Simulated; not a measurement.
# Single-point calculation of YRuW₃

The run: single-point calculation of YRuW₃ (Pm-3m, 5 atoms in the cell). Method and program: DFT, RPBE, plane waves, PAW, no spin polarisation.

The structure was made by swapping elements on the sites of another compound; it need not be a known phase. Figures and captions count atoms from 1; the log counts them from 0 in places.

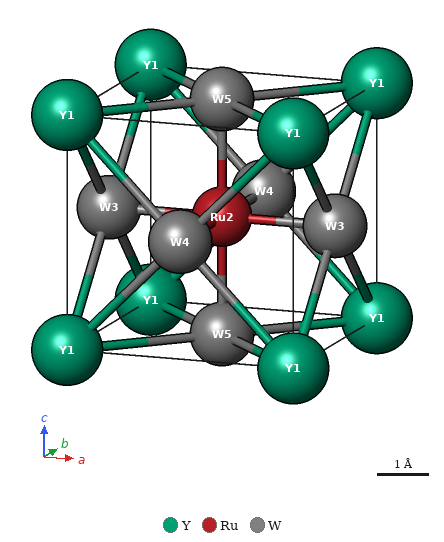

The input geometry (ball-and-stick view of the cell of the calculation, seen slightly off an axis; atoms are numbered from 1 in the order of the input).

**Input**
```yaml
crystal:
  lattice:
    - [4.7621582785, 0.0, 0.0]
    - [0.0, 4.7621582785, 0.0]
    - [0.0, 0.0, 4.7621582785]
  atoms:
    - { symbol: "Y", position: [0.0, 0.0, 0.0] }
    - { symbol: Ru, position: [0.5, 0.5, 0.5] }
    - { symbol: W, position: [0.0, 0.5, 0.5] }
    - { symbol: W, position: [0.5, 0.0, 0.5] }
    - { symbol: W, position: [0.5, 0.5, 0.0] }
basis:
  ecutwfc: 420
kpoints:
  mp_grid: { grid: [8, 8, 8] }
hamiltonian:
  xc: rpbe
scf:
  occupations: { method: gaussian, width: 0.1 }
output:
  forces: true
  eigenvalues: true
  stress: true
```

Hardware: 1 thread of Arm Neoverse V1, 24 GiB of memory available, shared host.

Launched with:
```bash
dft run input.yaml --threads 1 --pin off --max-ram 2560MiB --backend cpu --events-out ev --progress --plain --runs-dir out
```

**The program's output**
```
Engine: dft, aarch64-unknown-linux-gnu
Pseudopotentials: kind: paw
Pseudopotential: Y, paw, valence charge 11, recommended cutoff 420 eV (normal), Y.paw
Pseudopotential: Ru, paw, valence charge 16, recommended cutoff 420 eV (normal), Ru.paw
Pseudopotential: W, paw, valence charge 14, recommended cutoff 420 eV (normal), W.paw
Functional definition: RPBE
  parameter kappa = 0.804
  parameter beta = 0.06672455060314922
  exchange = rpbe_x(kappa = kappa, mu = beta*pi^2/3)
  correlation = pbe_c(beta = beta)
Crystal: 5 atoms, lattice volume = 107.997 Å³
Basis set: ecut = 420 eV, 2103 PW (Γ), exchange–correlation on 64×64×64 points (8 copies of the dense FFT grid, shifted against one another)
Bands: 42, of which v1, the nominal top of the filled ones, is band 35 counted from 1 (34 counted from 0)
Symmetry: 48 space group operations
Space group: Pm-3m (ITA 221), of the structure as read, at distance tolerance 4.8e-5 Å
k-points: 35 of 512
Non-local potential: Y, projectors of the file, l = 0: 3, l = 1: 2, l = 2: 2, l = 3: 1
Non-local potential: Ru, projectors of the file, l = 0: 3, l = 1: 2, l = 2: 2, l = 3: 1
Non-local potential: W, projectors of the file, l = 0: 3, l = 1: 2, l = 2: 2, l = 3: 1
PAW form: soft (Blöchl's): semilocal exchange-correlation on the pseudo side does not see the compensation charge
PAW frozen core: Y, regenerated for the run's functional, and the local potential with it (the file was generated under x = pbe(κ = 0.804, μ = 0.2195149727645171), c = pbe(β = 0.06672455060314922))
PAW frozen core: Ru, regenerated for the run's functional, and the local potential with it (the file was generated under x = pbe(κ = 0.804, μ = 0.2195149727645171), c = pbe(β = 0.06672455060314922))
PAW frozen core: W, regenerated for the run's functional, and the local potential with it (the file was generated under x = pbe(κ = 0.804, μ = 0.2195149727645171), c = pbe(β = 0.06672455060314922))
PAW one-centre angular grid: Y, 590 points (default); XC on 64 Gauss nodes
PAW one-centre angular grid: Ru, 590 points (default); XC on 64 Gauss nodes
PAW one-centre angular grid: W, 590 points (default); XC on 64 Gauss nodes
Initial density: superposition of atomic densities (neutral atoms: chi_scale 0, normalization atom), corrected by the library's trained network
Initial wavefunctions: pseudopotential atomic-orbital guess
Functional: x = rpbe, c = pbe(β = 0.06672455060314922)
SCF iter   1: F=—  HF=-40927.371967 eV  |F-HF|=—  |Δ(HF+E_count)|=         —  Δρ=9.13e-3  dr2=9.28e-2  ethr=1.77e-3  ⟨swp⟩=4.3  Hψ=5499  notcnv=0
preconditioner: auto → Kerker (q_TF=auto, 2.532 Å⁻¹)  [metal: Δε(μ)=0.008 eV  Ē_g=4.210 eV  σ=0.100 eV  W_gap=0.04  n_scr=26 (ndim 8)  ℏωp=19.2 eV  f_vac=0.000  D(μ)=5.96/eV (n_scr^D=56)]
SCF iter   2: F=—  HF=-40927.353062 eV  |F-HF|=—  |Δ(HF+E_count)|=   1.89e-2  Δρ=4.72e-3  dr2=2.56e-2  ethr=1.35e-4  ⟨swp⟩=1.1  Hψ=1752  notcnv=0  defer=1
SCF iter   3: F=—  HF=-40927.347586 eV  |F-HF|=—  |Δ(HF+E_count)|=   5.48e-3  Δρ=7.63e-4  dr2=9.02e-4  ethr=3.71e-5  ⟨swp⟩=2.0  Hψ=1731  notcnv=0  defer=1
SCF iter   4: F=—  HF=-40927.347420 eV  |F-HF|=—  |Δ(HF+E_count)|=   1.66e-4  Δρ=2.04e-4  dr2=8.04e-5  ethr=1.31e-6  ⟨swp⟩=2.1  Hψ=2431  notcnv=0  defer=1
SCF iter   5: F=—  HF=-40927.347286 eV  |F-HF|=—  |Δ(HF+E_count)|=   1.34e-4  Δρ=6.61e-5  dr2=4.90e-6  ethr=1.16e-7  ⟨swp⟩=2.0  Hψ=1814  notcnv=0  defer=1
SCF iter   6: F=—  HF=-40927.347286 eV  |F-HF|=—  |Δ(HF+E_count)|=   2.44e-7  Δρ=1.62e-5  dr2=3.27e-7  ethr=7.10e-9  ⟨swp⟩=2.1  Hψ=1807  notcnv=0  defer=1
SCF iter   7: F=-40927.347286 eV  HF=-40927.347286 eV  |F-HF|=1.32e-9  |Δ(HF+E_count)|=   6.69e-8  Δρ=2.78e-6  dr2=6.18e-9  ethr=1.45e-10  ⟨swp⟩=7.5  Hψ=5838  notcnv=0
SCF 1 converged in 7 iterations: F = -40927.347286 eV  dr2 = 6.18e-9
  greatest PAW one-centre occupation: 0.999 electrons in one spin orbital (limit 2), on the W atom at site 3 (counted from 0), in its partial waves of l = 0
```

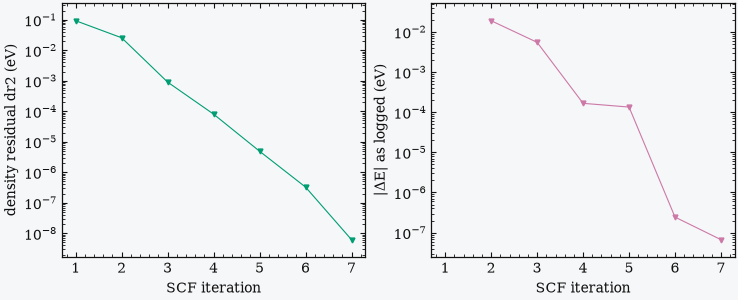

Convergence of the self-consistent field: density residual dr2 and size of the energy change against the SCF iteration. The residual falls at every step.

```
SCF converged after 7 iterations
Free energy (F): -40927.347286 eV
Harris-Foulkes:  -40927.347286 eV  (|F-HF|=1.32e-9)
Internal energy: -40927.316813 eV  (E = F + TS)
E sigma→0 (E₀):  -40927.332050 eV
Entropy (-TS):   -0.030473 eV (-6.095 meV/atom)
Fermi energy:    15.353738 eV
--- Per-component energies (eV) ---
  E_band       = -790.385465
  E_kinetic    = 2162.102512
  E_local      = -5824.592181  (includes V_loc(G=0)·N_el)
  E_nonlocal   = 397.562776
  E_hartree    = 2133.832062
  E_xc         = -1159.230434
  E_vxc        = -1144.843185  (∫ρ·V_xc dr)
  E_paw        = -32026.058396  (= ΣΔE_a)
  E_vpaw       = -648.277225  (= ΣTr[D̂ρ^β])
  E_aug_tail   = -0.000362  (compensation charges beyond the density's cutoff)
  E_ewald      = -6610.707957
  E_core_change = -0.224832  (= ΣΔE_core)
  E_smearing   = -0.030473  (= −TS)
  E_closure    = -0.000000  (closes the sum)
  Σ components = -40927.347286   (vs F -40927.347286, Δ=0.00e0)
--- Forces (eV/Å), atoms counted from 1 ---
  atom   1  Y     -0.00000000     0.00000000    -0.00000000
  atom   2  Ru     0.00000000    -0.00000000     0.00000000
  atom   3  W      0.00000000    -0.00000000     0.00000000
  atom   4  W      0.00000000    -0.00000000     0.00000000
  atom   5  W      0.00000000     0.00000000    -0.00000000
  max |Σ_I F_I| component: 2.17e-28 eV/Å
--- Stress (GPa, compression-positive) ---
        2.475833      -0.000000       0.000000
        0.000000       2.475833       0.000000
        0.000000       0.000000       2.475833
  P = ⅓ Tr σ = 2.4758 GPa (24.758 kbar)
--- Band table (eV; the first three rows and the last of 35) ---
  k-point 0: bands = ["-58.8910", "-58.8012", "-58.8012", "-58.1705", "-28.5519", "-28.5519", "-28.5519", "-27.0373", "-23.0116", "-23.0116", "-23.0116", "-22.9393", "-22.9393", "-22.9393", "-22.9386", "-22.9386", "-22.9386", "-7.0152", "-7.0152", "-7.0152", "8.0342", "9.4769", "9.4769", "9.6778", "9.6778", "9.6778", "11.8138", "12.3246", "12.3246", "14.6745", "14.6745", "14.6745", "16.3918", "16.3918", "16.3918", "17.6124", "17.6124", "17.6124", "17.6459", "17.7518", "17.7518", "17.7518"]
  k-point 1: bands = ["-58.8873", "-58.8017", "-58.8012", "-58.1742", "-28.5516", "-28.5516", "-28.5286", "-27.0374", "-23.0448", "-23.0108", "-23.0108", "-22.9446", "-22.9405", "-22.9405", "-22.9389", "-22.9389", "-22.9387", "-7.0190", "-7.0157", "-7.0157", "8.1738", "9.4869", "9.6403", "9.6952", "9.7794", "9.7794", "11.8928", "12.3520", "12.4374", "14.6171", "14.7346", "14.7346", "15.8234", "15.8234", "15.9391", "17.4530", "17.6128", "17.6823", "17.6823", "17.7482", "17.9766", "17.9766"]
  k-point 2: bands = ["-58.8780", "-58.8029", "-58.8012", "-58.1832", "-28.5510", "-28.5510", "-28.4712", "-27.0375", "-23.1344", "-23.0089", "-23.0089", "-22.9490", "-22.9443", "-22.9443", "-22.9391", "-22.9389", "-22.9389", "-7.0281", "-7.0167", "-7.0167", "8.5176", "9.5102", "9.7382", "10.0569", "10.0569", "10.0878", "12.1190", "12.4182", "12.7618", "14.4793", "14.7655", "14.7655", "15.0510", "15.0510", "15.1858", "16.8422", "17.6139", "17.6193", "17.6193", "17.7417", "17.7618", "17.9574"]
  k-point 34: bands = ["-58.8055", "-58.8055", "-58.8055", "-58.2555", "-28.3833", "-28.3833", "-28.3833", "-27.0362", "-23.3443", "-23.2296", "-23.2296", "-23.0117", "-23.0117", "-23.0117", "-22.8902", "-22.8902", "-22.8902", "-7.0275", "-7.0275", "-7.0275", "11.1572", "11.1572", "11.1572", "11.7693", "11.7693", "11.7693", "12.4270", "12.6760", "12.6760", "14.1733", "14.3999", "14.3999", "14.3999", "14.7895", "14.7895", "14.7895", "15.6743", "15.6743", "16.4999", "16.4999", "16.4999", "17.3822"]
```

**Summary**

| quantity | value |
| --- | --- |
| outcome | converged |
| space group (tolerance 0.01 Å) | Pm-3m (221) |
| electrons treated | 69 |
| free energy | −40927.3473 eV |
| Fermi energy | 15.354 eV |
| gap on the k-point mesh | none (metallic) |
| pressure | 2.48 GPa |
| largest force (length of the vector) | under 0.001 eV/Å |
| wall time | 8.2 s |
| peak memory | 0.43 GiB |

**Notes**

Settings chosen away from the usual ones: hamiltonian.xc set to rpbe (from pbe). Spin–orbit coupling is left out, which matters for W.
